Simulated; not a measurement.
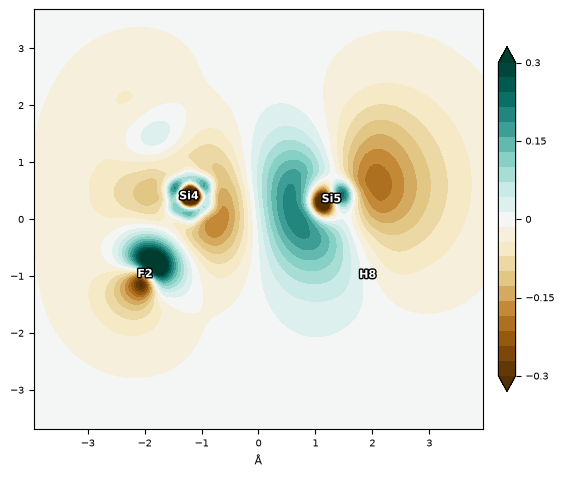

CH5F2Si2 (charge +1). The LUMO on the plane of atoms Si4, Si5 and H8 (values in Å⁻³ᐟ²; the overall sign is arbitrary).

Geometry: PBE0-D3(BJ)/def2-SVP.

Computed with isolated molecule in a Gaussian basis; Kohn-Sham density functional theory, functional PBE0.

```xyz
10

C    -0.2866    2.0010   -0.8660
F     1.2409   -0.1348   -2.2130
F     2.5824    1.4005   -0.5245
Si    1.1734    0.9456   -1.0667
Si   -0.7266    0.8216    0.5575
H    -1.0004    1.9848   -1.7049
H    -0.0819    3.0363   -0.5502
H    -1.7525   -0.2097    0.2961
H     0.6624   -0.0419    0.2373
H    -0.4478    1.2811    1.9343
```

Describe this orbital and give its energy.

Answer. By Hirshfeld shares it lies mainly on Si5 (about 45 %), Si4 (about 25 %) and H9 (about 5 %). Its energy is −7.10 eV.

The run behind this (10 atoms in its input) took 14 s of wall time on 2 threads of Intel Xeon Platinum 8375C (Ice Lake). The host was shared, and the program was a development build.
